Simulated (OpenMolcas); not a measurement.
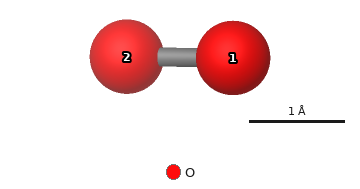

Figure 1. The input geometry (ball-and-stick view, seen at an oblique angle; atoms are numbered from 1 in the order of the input).

O₂: geometry relaxation (part 1 of 4)

- system: O₂, multiplicity 3
- method: HF/3-21G, UHF (OpenMolcas 26.06)

The geometry comes from this level: PBE0-D4/def2-TZVP.

Input
```
* O2 Hartree-Fock
&gateway
baslib=$CurrDir
coord
2
bohr
O      0.96290995    -0.31152135     0.49595862
O     -0.96290995     0.31152135    -0.49595862
basis=3-21G
group=NoSym
>>> EXPORT MOLCAS_MAXITER=50
>>> Do While
&seward
&scf
uhf
spin=3
prorbitals=0
&slapaf
>>> EndDo
>>> COPY $Project.Opt.xyz $CurrDir/final.xyz
>>> COPY $Project.slapaf.h5 $CurrDir/final.slapaf.h5
&mckinley
```

Command:
```bash
export MOLCAS_MEM=1860
pymolcas job.inp > job.log
```

Output
```
--- Start Module: gateway ---

                                              &GATEWAY

                       available to each process: 1.9 GB of memory, 1 thread

 Basis Set     1 Label: O.3-21G
 Basis set is read from library:.
 basistype.tbl is not found

++    Symmetry information:
      ---------------------

                    Character Table for C1

                             E
                    a        1  x, y, xy, Rz, z, xz, Ry, yz, Rx, I
--

++    Basis set information:
      ----------------------

      Basis set label: O.3-21G.........

      Electronic valence basis set:
      ------------------
      Associated Effective Charge   8.000000 au
      Associated Actual Charge      8.000000 au
      Nuclear Model: Point charge

      Shell  nPrim  nBasis  Cartesian Spherical Contaminant
         s       6       3        X
         p       3       2        X
--

++    Molecular structure info:
      -------------------------

                    ************************************************
                    **** Cartesian Coordinates / bohr, angstrom ****
                    ************************************************

     Center  Label                x              y              z                     x              y              z
        1      O1               0.962910      -0.311521       0.495959              0.509550      -0.164850       0.262450
        2      O2              -0.962910       0.311521      -0.495959             -0.509550       0.164850      -0.262450
--

            Nuclear Potential Energy             28.39299303 au

--- Stop Module: gateway /rc=_RC_ALL_IS_WELL_ ---

>>> EXPORT MOLCAS_MAXITER = 50

--- Start Module: seward ---

                                              &SEWARD

                       available to each process: 1.9 GB of memory, 1 thread

               SEWARD will generate:
                  Multipole Moment integrals up to order  2
                  Kinetic Energy integrals
                  Nuclear Attraction integrals (point charge)
                  One-Electron Hamiltonian integrals
                  Velocity integrals
                  Orbital angular momentum around (  0.0000   0.0000   0.0000 )
                  Velocity quadrupole around (  0.0000   0.0000   0.0000 )
                  Two-Electron Repulsion integrals

                   Integrals are discarded if absolute value <: 1.00E-14
                   Integral cutoff threshold is set to       <: 1.00E-16

            Nuclear Potential Energy             28.39299303 au

      Basis set specifications :
      Symmetry species         a
      Basis functions           18

--- Stop Module: seward /rc=_RC_ALL_IS_WELL_ ---
--- Module seward spent 1 second ---

--- Start Module: scf ---

                                                &SCF

                       available to each process: 1.9 GB of memory, 1 thread

++    Input section:
      --------------

      Header of the integral files:

      Cartesian coordinates in angstrom:
      -----------------------------------------------------
      No.  Label        X            Y            Z
      -----------------------------------------------------
       1   O1         0.50955000  -0.16485000   0.26245000
       2   O2        -0.50955000   0.16485000  -0.26245000
      -----------------------------------------------------
      Nuclear repulsion energy =   28.39299303
--

++    Orbital specifications:
      -----------------------

      Symmetry species               1
                                     a
      Frozen orbitals                0
      Start temperature = 0.500
      End temperature   = 0.010
      Temperature Factor= 0.460
      Deleted orbitals               0
      Total number of orbitals      18
      Number of basis functions     18
--

      Molecular charge                           0.000

++    Optimization specifications:
      ----------------------------

      SCF Algorithm: Conventional USCF
      D(i)-D(i-1) density differences are used
      Number of density matrices in core                 5
      Maximum number of NDDO SCF iterations            400
      Maximum number of HF SCF iterations              400
      Threshold for SCF energy change             1.00E-09
      Threshold for density matrix                1.00E-04
      Threshold for Fock matrix                   1.50E-04
      Threshold for linear dependence             1.00E-09
      Threshold at which DIIS is turned on        1.50E-01
      Maximum depth in the DIIS procedure                5
      Maximum depth in the BFGS Hessian update          30
      Threshold at which QNR/C2DIIS is turned on  7.50E-02
      Threshold for Norm(delta) (QNR/C2DIIS)      1.00E-03
      All orbitals punched on: UHFORB
--

      Input vectors read from INPORB
      Orbital file label: *Guess orbitals

++ Convergence information
                               UHF SCF        iterations: Energy and convergence statistics

Iter     Tot. SCF        One-elec.       Two-elec.     Energy      Max Dij or  Max Fij      DNorm      TNorm      AccCon     Time
         Energy          Energy          Energy        Change      Delta Norm                                                in Sec.
   1  -146.769049610  -261.017209620    85.855166978   0.00E+00    9.70E-02*   5.84E-01*    5.63E+00   4.87E+01   None         0.
   2  -147.788282655  -259.827741277    83.646465590  -1.02E+00*   5.14E-02*   6.35E-02*    1.97E+00   4.81E+01   EDIIS        0.
   3  -148.527514696  -260.865888448    83.945380720  -7.39E-01*   3.28E-02*   6.53E-02*    2.57E+00   4.82E+01   EDIIS        0.
   4  -148.762142299  -260.915515435    83.760380105  -2.35E-01*   2.60E-02*   1.99E-02*    5.82E-01   4.82E+01   EDIIS        0.
   5  -148.765600927  -260.968071445    83.809477487  -3.46E-03*   1.03E-02*   7.87E-03*    9.23E-02   4.82E+01   EDIIS        0.
   6  -148.765722505  -260.957572222    83.798856685  -1.22E-04*   3.90E-03*   2.99E-03*    2.91E-02   4.82E+01   EDIIS        0.

       Fermi aufbau procedure completed!
      nOcc(alpha)=    9
      nOcc(beta) =    7

   7  -148.765741975  -260.961336301    83.802601294  -1.95E-05*   3.07E-04*   2.11E-03*    1.12E-02   4.82E+01   c2DIIS       0.
   8  -148.765746078  -260.960634950    83.801895840  -4.10E-06*   1.77E-04    1.09E-04     1.13E-03   4.82E+01   QNRc2DIIS    0.
   9  -148.765746096  -260.961500903    83.802761776  -1.79E-08*   6.52E-05    3.19E-05     3.57E-04   4.82E+01   QNRc2DIIS    0.
  10  -148.765746098  -260.961370621    83.802631491  -1.98E-09*   1.61E-05    6.44E-06     1.60E-04   4.82E+01   QNRc2DIIS    0.
  11  -148.765746098  -260.961340900    83.802601770  -9.29E-11    4.29E-06    1.63E-06     4.20E-05   4.82E+01   QNRc2DIIS    0.

       Convergence after  11 Iterations
--

 *****************************************************************************************************************************
 *                                             SCF/KS-DFT Program, Final results                                             *
 *                                                       Final Results                                                       *
 *****************************************************************************************************************************

::    Total SCF energy                               -148.7657460978
      One-electron energy                            -260.9613408995
      Two-electron energy                              83.8026017702
      Nuclear repulsion energy                         28.3929930315
      Kinetic energy (interpolated)                   148.4393291119
      Virial theorem                                    1.0021989926
      Total spin, S(S+1)                                2.0190191110
      Total spin, S                                     1.0063263627
      Max non-diagonal density matrix element           0.0000034634
      Max non-diagonal Fock matrix element              0.0000010210

      No orbitals printed
      No orbitals printed

++    Molecular charges:
      ------------------

      Mulliken charges per centre
      ---------------------------

                            O1                      O2
                     alpha        beta       alpha        beta
      Total        4.5000      3.5000      4.5000      3.5000
      Total              8.0000                  8.0000

      Charge           -0.0000                  0.0000

      Total electronic charge=   16.000000

      Total            charge=   -0.000000
--

++    Molecular orbitals:
      -------------------

      Title: Natural orbitals

      Molecular orbitals for symmetry species 1: a

          Orbital            1         2         3         4         5         6         7         8         9        10
          Energy          -20.6195  -20.5428   -0.9037   -1.5607   -1.0823   -0.7082   -0.7082   -0.2001   -0.2001    1.6543
          Occ. No.          2.0000    2.0000    2.0000    1.9998    1.9974    1.9967    1.9967    1.0000    1.0000    0.0033

        1 O1     1s        -0.6988    0.7052   -0.0143   -0.1303    0.1667   -0.0000    0.0000   -0.0000    0.0000    0.0000
        2 O1     1s        -0.0647    0.0529    0.0315    0.1844   -0.1826    0.0000   -0.0000    0.0000   -0.0000   -0.0000
        3 O1     1s         0.0492   -0.0486   -0.0938    0.5085   -0.6761    0.0000   -0.0000    0.0000   -0.0000   -0.0000
        4 O1     2px        0.0038   -0.0025   -0.3457    0.0393   -0.0915    0.0655   -0.1759   -0.0450    0.2272   -0.3778
        5 O1     2px       -0.0118   -0.0006   -0.2873    0.0644   -0.0296    0.0691   -0.1855   -0.0479    0.2419    0.3017
        6 O1     2py       -0.0012    0.0008    0.1118   -0.0127    0.0296    0.3439   -0.0470   -0.4095    0.1253   -0.2557
        7 O1     2py        0.0038    0.0002    0.0929   -0.0208    0.0096    0.3628   -0.0496   -0.4361    0.1334    0.2042
        8 O1     2pz        0.0019   -0.0013   -0.1781    0.0202   -0.0471    0.0888    0.3119   -0.1698   -0.3623    0.5729
        9 O1     2pz       -0.0061   -0.0003   -0.1480    0.0332   -0.0153    0.0937    0.3290   -0.1809   -0.3858   -0.4575
       10 O2     1s         0.6988    0.7052   -0.0143   -0.1303   -0.1667    0.0000   -0.0000   -0.0000    0.0000   -0.0000
       11 O2     1s         0.0647    0.0529    0.0315    0.1844    0.1826   -0.0000    0.0000    0.0000   -0.0000    0.0000
       12 O2     1s        -0.0492   -0.0486   -0.0938    0.5085    0.6761   -0.0000    0.0000   -0.0000   -0.0000    0.0000
       13 O2     2px        0.0038    0.0025    0.3457   -0.0393   -0.0915    0.0655   -0.1759    0.0450   -0.2272   -0.3778
       14 O2     2px       -0.0118    0.0006    0.2873   -0.0644   -0.0296    0.0691   -0.1855    0.0479   -0.2419    0.3017
       15 O2     2py       -0.0012   -0.0008   -0.1118    0.0127    0.0296    0.3439   -0.0470    0.4095   -0.1253   -0.2557
       16 O2     2py        0.0038   -0.0002   -0.0929    0.0208    0.0096    0.3628   -0.0496    0.4361   -0.1334    0.2042
       17 O2     2pz        0.0019    0.0013    0.1781   -0.0202   -0.0471    0.0888    0.3119    0.1698    0.3623    0.5729
       18 O2     2pz       -0.0061    0.0003    0.1480   -0.0332   -0.0153    0.0937    0.3290    0.1809    0.3858   -0.4575

          Orbital           11        12        13        14        15        16        17        18
          Energy            1.6543    0.5636    2.4980    1.9345    2.9669    1.7130    1.7828    1.7828
          Occ. No.          0.0033    0.0026    0.0002    0.0000    0.0000    0.0000    0.0000    0.0000

        1 O1     1s        -0.0000    0.1149   -0.0931    0.0017    0.0266   -0.0191    0.0000    0.0000
        2 O1     1s         0.0000   -0.2075    1.0516    0.1681   -1.1730   -0.2357    0.0000    0.0000
        3 O1     1s         0.0000   -0.8977   -0.7970    0.0758    2.0699    1.1608   -0.0000   -0.0000
        4 O1     2px        0.0458    0.2467    0.0391   -0.6380   -0.1187    0.6365    0.1950    0.3035
        5 O1     2px       -0.0366    0.9695   -0.0554    0.6400   -0.7656   -1.1801   -0.2620   -0.4078
        6 O1     2py        0.6557   -0.0798   -0.0127    0.2064    0.0384   -0.2059    0.6651   -0.0524
        7 O1     2py       -0.5237   -0.3137    0.0179   -0.2071    0.2477    0.3818   -0.8936    0.0703
        8 O1     2pz        0.3229    0.1271    0.0202   -0.3286   -0.0611    0.3278    0.0392   -0.6222
        9 O1     2pz       -0.2579    0.4994   -0.0285    0.3297   -0.3943   -0.6078   -0.0526    0.8359
       10 O2     1s         0.0000   -0.1149   -0.0931    0.0017   -0.0266    0.0191   -0.0000   -0.0000
       11 O2     1s        -0.0000    0.2075    1.0516    0.1681    1.1730    0.2357   -0.0000   -0.0000
       12 O2     1s        -0.0000    0.8977   -0.7970    0.0758   -2.0699   -1.1608    0.0000    0.0000
       13 O2     2px        0.0458    0.2467   -0.0391    0.6380   -0.1187    0.6365   -0.1950   -0.3035
       14 O2     2px       -0.0366    0.9695    0.0554   -0.6400   -0.7656   -1.1801    0.2620    0.4078
       15 O2     2py        0.6557   -0.0798    0.0127   -0.2064    0.0384   -0.2059   -0.6651    0.0524
       16 O2     2py       -0.5237   -0.3137   -0.0179    0.2071    0.2477    0.3818    0.8936   -0.0703
       17 O2     2pz        0.3229    0.1271   -0.0202    0.3286   -0.0611    0.3278   -0.0392    0.6222
       18 O2     2pz       -0.2579    0.4994    0.0285   -0.3297   -0.3943   -0.6078    0.0526   -0.8359
--

++    Molecular properties:
      ---------------------

      Charge (e):
                      =   -0.0000
      Dipole Moment (debye):
      Origin of the operator (angstrom)=    0.0000    0.0000    0.0000
                   X= -8.1694E-14               Y=  2.5044E-14               Z= -3.8731E-14           Total=  9.3815E-14
      Quadrupole Moment (debye*angstrom):
      Origin of the operator (angstrom)=    0.0000    0.0000    0.0000
                  XX= -1.0492E+01              XY=  2.7593E-01              XZ= -4.3929E-01              YY= -9.7284E+00
                  YZ=  1.4212E-01              ZZ= -9.8654E+00
      In traceless form (debye*angstrom)
                  XX= -6.9512E-01              XY=  4.1389E-01              XZ= -6.5893E-01              YY=  4.5030E-01
                  YZ=  2.1318E-01              ZZ=  2.4481E-01
--

--- Stop Module: scf /rc=_RC_ALL_IS_WELL_ ---
--- Module scf spent 1 second ---

--- Start Module: slapaf ---

                                              &SLAPAF

                       available to each process: 1.9 GB of memory, 1 thread

--- Stop Module: slapaf /rc=_RC_INVOKED_OTHER_MODULE_ ---

--- Start Module: alaska ---

                                              &ALASKA

                       available to each process: 1.9 GB of memory, 1 thread

                     Threshold for contributions to the gradient: 1.000E-07

                    ********************************************
                    * Symmetry Adapted Cartesian Displacements *
                    ********************************************

           Irreducible representation : a
           Basis function(s) of irrep: x, y, xy, Rz, z, xz, Ry, yz, Rx, I

 Basis Label        Type   Center Phase
   1   O1           x         1     1
   2   O1           y         1     1
   3   O1           z         1     1
   4   O2           x         2     1
   5   O2           y         2     1
   6   O2           z         2     1

                     No automatic utilization of translational and rotational invariance of the energy is employed.

 Conventional ERI gradients!

 **************************************************
 *              Molecular gradients               *
 **************************************************

  Irreducible representation: a
 ------------------------------------------------------------------------------------------
                              X                       Y                       Z
 ------------------------------------------------------------------------------------------
  O1               -6.70350193650195E-02    2.16872197964708E-02   -3.45272117044075E-02
  O2                6.70350193650195E-02   -2.16872197964708E-02    3.45272117044075E-02
 ------------------------------------------------------------------------------------------

--- Stop Module: alaska /rc=_RC_ALL_IS_WELL_ ---

--- Start Module: slapaf ---

                                              &SLAPAF

                       available to each process: 1.9 GB of memory, 1 thread

++       Slapaf input parameters:
         ------------------------

 Maximum number of iterations:                50
 Convergence test a la Schlegel.
 Convergence criterion on gradient/para.<=: 3.0E-04
 Convergence criterion on step/parameter<=: 3.0E-04
 Convergence criterion on energy change <=: 0.0E+00
 Parameters for step-restricted optimization
 Maximum step length (initial seed):       3.00E-01

 -RFO activated with parameters:
   Maximum number of data points used in RFO:      5
 Line search is performed

 -Optimization for minimum.
  Optimization method: RS-RFO.

 -Initial Hessian guessed by Hessian Model Function (HMF).
  HMF augmented with weak interactions.

 -Hessian update method: Broyden-Fletcher-Goldfarb-Shanno
  Maximum number of points in Hessian update:  5

 -Relaxation will be done on non-redundant internal coordinates, based on
  force constant weighted redundant internal coordinates.

--

 ******************************************
 * Statistics of the internal coordinates *
 ******************************************
 Translations and Rotations:         0
 Bonds                     :         1
 Angles                    :         0
 Torsions                  :         0
 Out-of-plane angles       :         0
```

The OpenMolcas run behind this (2 atoms in its input) took 20 s (wall time) on one thread of AMD EPYC 7R43 (Zen 3). The host was shared, so the time is rough.
